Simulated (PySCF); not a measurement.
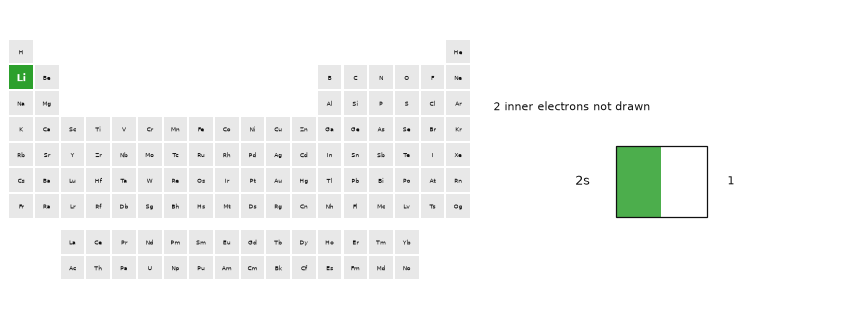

Figure 1. Left, the place of lithium in the periodic table; right, the outer shells of the nominal configuration: a box for each of the 2l + 1 orbitals, shaded by the share of the shell that is filled, with the electron count at the right.

# Atomic calculation, with input and output: Li

Li, configuration 1s2 2s1, multiplicity 2. Computed at this level: unrestricted HF, jorge-DZP-DKH, spin-free X2C-1e, Gaussian nucleus (PySCF).

Input:
```python
from pyscf import gto, scf, dft, mp, cc
import basis_set_exchange as bse
mol = gto.M(atom="Li 0 0 0", charge=0, spin=1, symmetry="D2h",
            basis=gto.basis.parse(bse.get_basis("jorge-DZP-DKH", elements=["Li"], fmt="nwchem", header=False)),
            nucmod="G")
mf = scf.UHF(mol).sfx2c1e()
mf.irrep_nelec = {'Ag': (2, 1)}
mf.kernel()
```

The script is an equivalent of what the driver set up; the driver computed the properties (radii, ⟨L²⟩, response) afterwards. It also set what the script leaves out: max_cycle = 50, level_shift = 0.5, guess = 1e. It held the occupations shell by shell, which the script's counts by irreducible representation don't always enforce.

Hardware: 1 thread of Intel Xeon @ 2.90GHz, 163 GiB of memory available, shared host.

The run was one of a batch that the task file lists, launched with:
```bash
OMP_NUM_THREADS=1 python <driver script> TASK.json OUT
```

The program's output (extracts):
```
damping factor = 0
level_shift factor = 0.5
DIIS = <class 'pyscf.scf.diis.CDIIS'>
diis_start_cycle = 1
diis_space = 10
diis_damp = 0
SCF conv_tol = 1e-09
SCF conv_tol_grad = None
number electrons alpha = 2  beta = 1
irrep_nelec {'Ag': (2, 1), 'B1g': (0, 0), 'B2g': (0, 0), 'B3g': (0, 0), 'B1u': (0, 0), 'B2u': (0, 0), 'B3u': (0, 0)}
alpha HOMO (Ag) = -0.0706872787638662  LUMO (B2u) = 0.545197026451499
  HOMO = -0.0706872787639  LUMO = 0.539893697551  gap/eV = 16.61475
cycle= 1 E= -7.37464729305043  delta_E= -0.308  |g|= 0.221  |ddm|= 1.14
alpha HOMO (Ag) = -0.159794167855253  LUMO (B2u) = 0.541099220555188
  HOMO = -0.159794167855  LUMO = 0.536765891718  gap/eV = 18.95436
cycle= 2 E= -7.40695199687364  delta_E= -0.0323  |g|= 0.0859  |ddm|= 0.402
alpha HOMO (Ag) = -0.179109066048267  LUMO (B1u) = 0.537058686360316
  HOMO = -0.179109066048  LUMO = 0.534294612372  gap/eV = 19.41270
cycle= 3 E= -7.41769001141576  delta_E= -0.0107  |g|= 0.0499  |ddm|= 0.373
alpha HOMO (Ag) = -0.185406600692791  LUMO (B1u) = 0.532298628147354
  HOMO = -0.185406600693  LUMO = 0.531172245962  gap/eV = 19.49910
cycle= 4 E= -7.42440453324413  delta_E= -0.00671  |g|= 0.0365  |ddm|= 0.362
alpha HOMO (Ag) = -0.194045006294376  LUMO (B1u) = 0.523578864273653
  HOMO = -0.194045006294  LUMO = 0.523578864274  gap/eV = 19.52754
cycle= 5 E= -7.42947182618015  delta_E= -0.00507  |g|= 0.0237  |ddm|= 0.352
alpha HOMO (Ag) = -0.211706093747658  LUMO (B1u) = 0.523901278637171
  HOMO = -0.211706093748  LUMO = 0.523901278637  gap/eV = 20.01690
cycle= 6 E= -7.43145392814219  delta_E= -0.00198  |g|= 0.0154  |ddm|= 0.194
alpha HOMO (Ag) = -0.193303725345006  LUMO (B1u) = 0.521891348392786
  HOMO = -0.193303725345  LUMO = 0.520912239777  gap/eV = 19.43481
cycle= 7 E= -7.43223394846231  delta_E= -0.00078  |g|= 0.00886  |ddm|= 0.115
alpha HOMO (Ag) = -0.197990711118535  LUMO (B1u) = 0.522076888099031
  HOMO = -0.197990711119  LUMO = 0.521687797777  gap/eV = 19.58345
cycle= 8 E= -7.43252131880903  delta_E= -0.000287  |g|= 0.00531  |ddm|= 0.0678
alpha HOMO (Ag) = -0.196124535303076  LUMO (B1u) = 0.521952402760787
  HOMO = -0.196124535303  LUMO = 0.52121302625  gap/eV = 19.51975
cycle= 9 E= -7.43262449262212  delta_E= -0.000103  |g|= 0.0032  |ddm|= 0.0399
alpha HOMO (Ag) = -0.196369441792963  LUMO (B1u) = 0.521963023115855
  HOMO = -0.196369441793  LUMO = 0.521245351243  gap/eV = 19.52729
cycle= 10 E= -7.43266219935929  delta_E= -3.77e-05  |g|= 0.00193  |ddm|= 0.0239
alpha HOMO (Ag) = -0.196185170272246  LUMO (B1u) = 0.521951019249742
  HOMO = -0.196185170272  LUMO = 0.521197470562  gap/eV = 19.52098
cycle= 11 E= -7.43267593570827  delta_E= -1.37e-05  |g|= 0.00117  |ddm|= 0.0144
alpha HOMO (Ag) = -0.196010814989283  LUMO (B1u) = 0.52194089016466
  HOMO = -0.196010814989  LUMO = 0.521157359819  gap/eV = 19.51514
cycle= 12 E= -7.4326809450362  delta_E= -5.01e-06  |g|= 0.000706  |ddm|= 0.00865
alpha HOMO (Ag) = -0.196027473501483  LUMO (B1u) = 0.521941452530303
  HOMO = -0.196027473501  LUMO = 0.521159615725  gap/eV = 19.51565
cycle= 13 E= -7.43268277430476  delta_E= -1.83e-06  |g|= 0.000426  |ddm|= 0.00522
alpha HOMO (Ag) = -0.196020193438949  LUMO (B1u) = 0.52194096965486
  HOMO = -0.196020193439  LUMO = 0.521157659465  gap/eV = 19.51540
cycle= 14 E= -7.43268344237469  delta_E= -6.68e-07  |g|= 0.000258  |ddm|= 0.00315
alpha HOMO (Ag) = -0.195997365379849  LUMO (B1u) = 0.521939760462194
  HOMO = -0.19599736538  LUMO = 0.521152758087  gap/eV = 19.51465
cycle= 15 E= -7.43268368638734  delta_E= -2.44e-07  |g|= 0.000156  |ddm|= 0.0019
alpha HOMO (Ag) = -0.195998011732713  LUMO (B1u) = 0.521939778981303
  HOMO = -0.195998011733  LUMO = 0.521152833159  gap/eV = 19.51467
cycle= 16 E= -7.43268377550882  delta_E= -8.91e-08  |g|= 9.41e-05  |ddm|= 0.00115
alpha HOMO (Ag) = -0.195998045560606  LUMO (B1u) = 0.521939775498016
  HOMO = -0.195998045561  LUMO = 0.521152818674  gap/eV = 19.51467
cycle= 17 E= -7.43268380806135  delta_E= -3.26e-08  |g|= 5.69e-05  |ddm|= 0.000695
alpha HOMO (Ag) = -0.19599807646343  LUMO (B1u) = 0.521939775243919
  HOMO = -0.195998076463  LUMO = 0.521152817323  gap/eV = 19.51467
cycle= 18 E= -7.43268381995175  delta_E= -1.19e-08  |g|= 3.44e-05  |ddm|= 0.00042
alpha HOMO (Ag) = -0.195998059690023  LUMO (B1u) = 0.52193977358453
  HOMO = -0.19599805969  LUMO = 0.521152810823  gap/eV = 19.51467
cycle= 19 E= -7.43268382429498  delta_E= -4.34e-09  |g|= 2.08e-05  |ddm|= 0.000254
alpha HOMO (Ag) = -0.195998001724395  LUMO (B1u) = 0.521939770399441
  HOMO = -0.195998001724  LUMO = 0.521152797715  gap/eV = 19.51467
cycle= 20 E= -7.43268382588145  delta_E= -1.59e-09  |g|= 1.26e-05  |ddm|= 0.000153
alpha HOMO (Ag) = -0.195998060504373  LUMO (B1u) = 0.521939773692412
  HOMO = -0.195998060504  LUMO = 0.521152810015  gap/eV = 19.51467
cycle= 21 E= -7.43268382646093  delta_E= -5.79e-10  |g|= 7.59e-06  |ddm|= 9.27e-05
converged SCF energy = -7.43268382646093  <S^2> = 0.750016  2S+1 = 2.000016
```

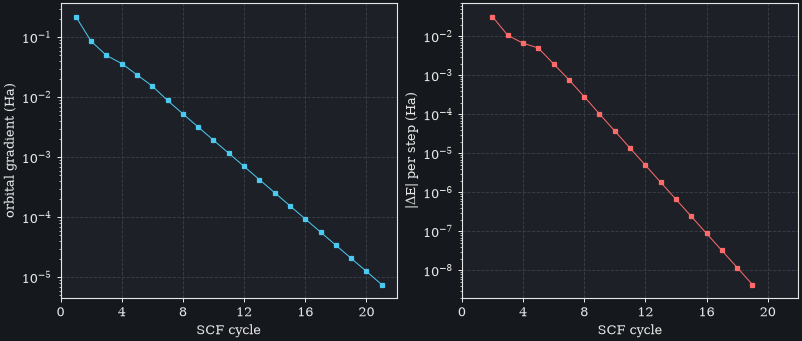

Figure 2. Convergence: orbital gradient and change of the energy from step to step (the smallest changes aren't drawn) against the SCF cycle. The residual falls at every step. It goes from 0.22 to 7.6×10⁻⁶ in 21 steps.

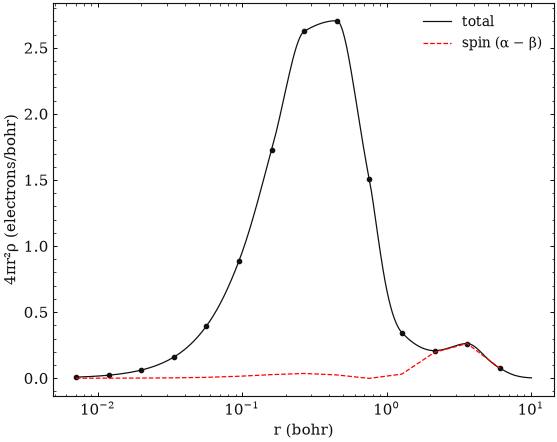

Figure 3. Spherically averaged radial density 4πr²ρ of the mean field and its spin part; markers are the stored points, which are sparse, and the line is a monotone interpolation between them. The largest stored value is 2.71 electrons/bohr at r = 0.45 bohr. Root-mean-square radii of the shells: 1s 0.668, 2s 4.21 bohr.

Summary:

| quantity | value |
| --- | --- |
| outcome | converged |
| total energy | −7.432684 hartree |
| ⟨S²⟩ | 0.750 |
| SCF iterations | 21 |

Remarks:

To bear in mind: level shift left on, which raises the virtual orbital energies.

Run time: the PySCF run behind this needed 0.09 s on one thread of Intel Xeon Platinum 8375C. The machine was shared, so the time is rough. Work shared with other runs, such as the integrals, isn't counted.
